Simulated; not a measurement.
# Calculations on GaHCl₃F

Part 1: Relaxation

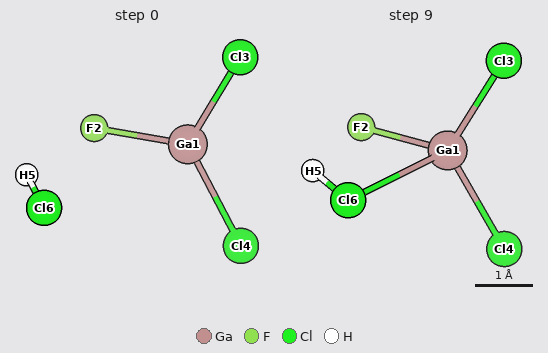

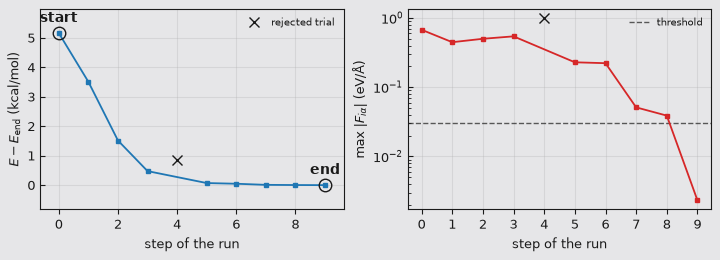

First and last geometry of a relaxation of GaHCl$_{3}$F, with the history of the run. A ball-and-stick model, seen at a tilt.

The run was meant to prepare an end point of a later path (reaction) calculation, from a guessed geometry; whether the relaxed structure still is that end point isn't judged here.

Computed with an electronic-structure code, RKS PBE0/def2-SVP. Set-up: no spin polarisation; force threshold 0.03 eV/Å; at most 50 steps.

Question: Read the history and describe the run.

Answer: It converged. The largest move after the best rigid fit is that of Cl6, 0.61 Å. Largest moves by element: Cl 0.61 Å, Ga 0.35 Å, H 0.27 Å, F 0.13 Å. Near-neighbour distances that change, for instance: Ga1–Cl6 3.533 → 2.606 Å, Ga1–Cl3 2.110 → 2.124 Å, Ga1–F2 1.772 → 1.778 Å. New bonds form, among them: Ga1–Cl6 (3.53 → 2.61 Å). Over 8 accepted moves (9 points after the start) the energy falls by 5.16 kcal/mol. Largest force component: 0.68 eV/Å at the start, 0.0023 eV/Å at the end. The line search rejected the trial step at point 4 of the run, counted from 0.

```
step  E − E(0), kcal/mol  largest force component, eV/Å      note
   0                0.00                         0.6752          
   1               -1.65                         0.4465          
   2               -3.65                         0.5002          
   3               -4.69                         0.5423          
   4               -4.31                         1.0028  rejected
   5               -5.09                         0.2288          
   6               -5.12                         0.2221          
   7               -5.15                         0.0511          
   8               -5.16                         0.0388          
   9               -5.16                         0.0023
```

Part 2: Relaxation

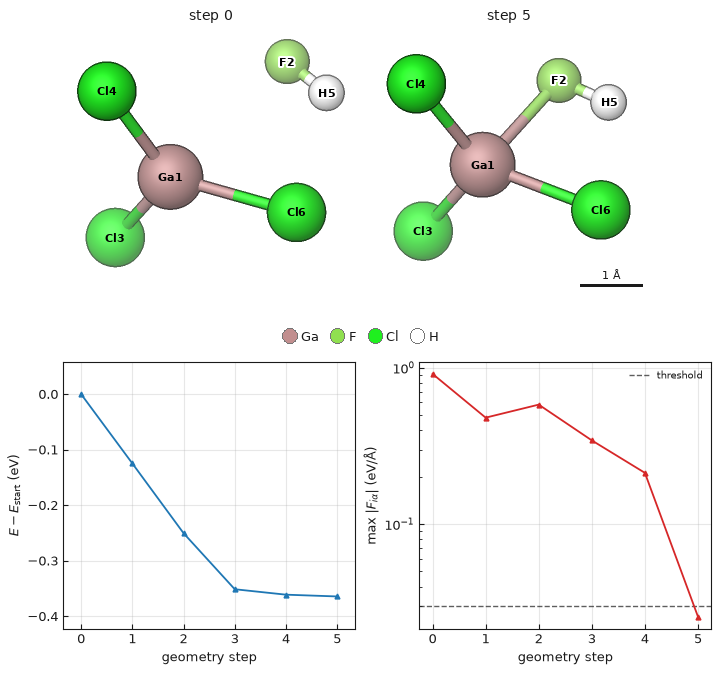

First and last geometry of a relaxation of GaHCl3F, with the history of the run. A ball-and-stick model, seen from a free direction.

The run was meant to prepare an end point of a later path (reaction) calculation, from a guessed geometry; whether the relaxed structure still is that end point isn't judged here.

All numbers below come from RKS PBE0/def2-SVP. (no spin polarisation; force threshold 0.03 eV/Å; at most 50 steps)

Read the history and describe the run.

Answer. It converged. The energy falls by 0.364 eV in 5 geometry steps. Largest force component: 0.91 eV/Å at the start, 0.026 eV/Å at the end. The largest move after the best rigid fit is that of F2, 0.58 Å. By element the largest moves are F 0.58 Å, Ga 0.35 Å, H 0.34 Å, Cl 0.24 Å. Among the contacts that change: Ga1–F2 3.080 → 2.165 Å, F2–H5 0.911 → 0.944 Å, Ga1–Cl6 2.210 → 2.177 Å, Ga1–Cl3 2.117 → 2.129 Å. New bonds form, among them: Ga1–F2 (3.08 → 2.17 Å).

```json
{"step": "0", "E − E(0), eV": "0.0000", "largest force component, eV/Å": "0.9139"}
{"step": "1", "E − E(0), eV": "-0.1247", "largest force component, eV/Å": "0.4800"}
{"step": "2", "E − E(0), eV": "-0.2503", "largest force component, eV/Å": "0.5814"}
{"step": "3", "E − E(0), eV": "-0.3513", "largest force component, eV/Å": "0.3435"}
{"step": "4", "E − E(0), eV": "-0.3611", "largest force component, eV/Å": "0.2130"}
{"step": "5", "E − E(0), eV": "-0.3643", "largest force component, eV/Å": "0.0257"}
```

Limits of the set-up: the start holds two separate molecules, 2.6 Å apart at their closest, whose relative position is a soft coordinate and is computed without a dispersion correction.

Part 3: Path

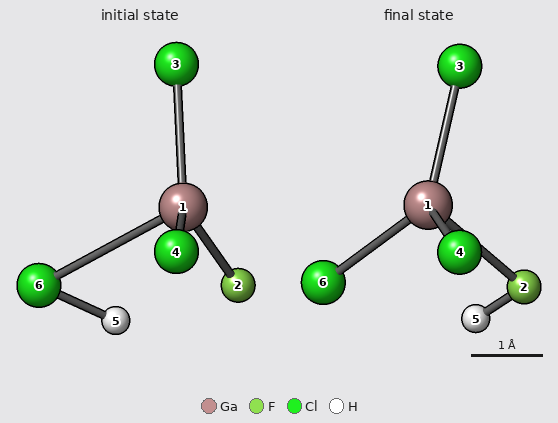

The two relaxed end points of a path for GaHCl3F. Style: ball-and-stick. Shown from a free direction.

Level of theory: RKS PBE0/def2-SVP.

Settings: 7 movable images; climbing image; force threshold 0.03 eV/Å; iteration limit 60.

Start:
```xyz
6

Ga   -0.3746   -0.5892    0.1220
F    -1.2047    0.8371   -0.5389
Cl    0.1225   -2.1212   -1.2631
Cl   -0.6073   -0.9391    2.2043
H     0.4807    1.6902   -0.4750
Cl    1.5833    1.1221   -0.0493
```

End:
```xyz
6

Ga    0.1712   -0.5946    0.2396
F    -0.9875    1.0469   -0.5679
Cl   -0.0052   -2.0514   -1.3022
Cl   -0.7284   -0.8779    2.1477
H    -0.2469    1.6313   -0.6086
Cl    1.7968    0.8456    0.0914
```

Question: Predict the minimum-energy path and its barrier.

Answer: The energy climbs by 0.03 eV to image 3 and then falls by 0.46 eV, so the end point sits at −0.43 eV. A hydrogen atom shifts from one atom to another. Breaking: H5–Cl6 (1.31 → 1.41 at the top → 2.30 Å). Forming: F2–H5 (1.89 → 1.39 at the top → 0.94 Å). The band converged in 7 iterations. The largest component of the band force went from 2.7 to 0.011 eV/Å. The climbing image converged on the top of the path. Its vibrational analysis gives one imaginary mode (283i cm⁻¹), as a transition state must have.

Energies of the converged images:

```tsv
image	path (Å)	E (eV)
0	0.00	0.000
1	0.14	0.005
2	0.28	0.019
3	0.42	0.032
4	0.59	-0.029
5	0.77	-0.204
6	0.94	-0.348
7	1.11	-0.415
8	1.29	-0.429
```

The geometry at the top of the path:

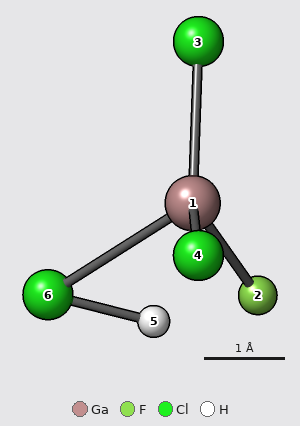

The run took 2 min on 2 threads of Intel(R) Xeon(R) Platinum 8488C (Sapphire Rapids), with other jobs on the host, peak memory 0.3 GiB.
